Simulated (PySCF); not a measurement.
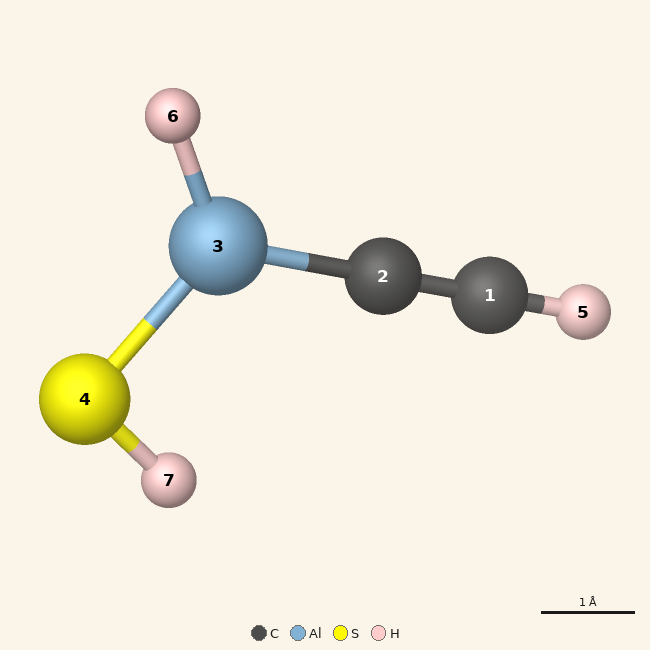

Numbered structure. The geometry was computed by an optimisation with PBE-D4/def2-SVP. No frequency run is at hand to confirm it as a minimum.

How are the neighbours of atom 3 arranged?

Answer. Al3 has 3 neighbours (C2 at 1.91, S4 at 2.19, H6 at 1.59 Å); the arrangement is trigonal planar.

What is the geometry at C2?

Answer. C2 has 2 neighbours (C1 at 1.23, Al3 at 1.91 Å); the arrangement is linear.

What is the geometry at S4?

Answer. S4 has 2 neighbours (Al3 at 2.19, H7 at 1.36 Å); the arrangement is bent.

How are the neighbours of atom 1 arranged?

Answer. C1 has 2 neighbours (C2 at 1.23, H5 at 1.08 Å); the arrangement is linear.

The run behind this (7 atoms in its input) needed 59 s (wall time) on 2 threads of Intel Xeon at 2.6 GHz. The host was shared with other jobs, which can slow a run.
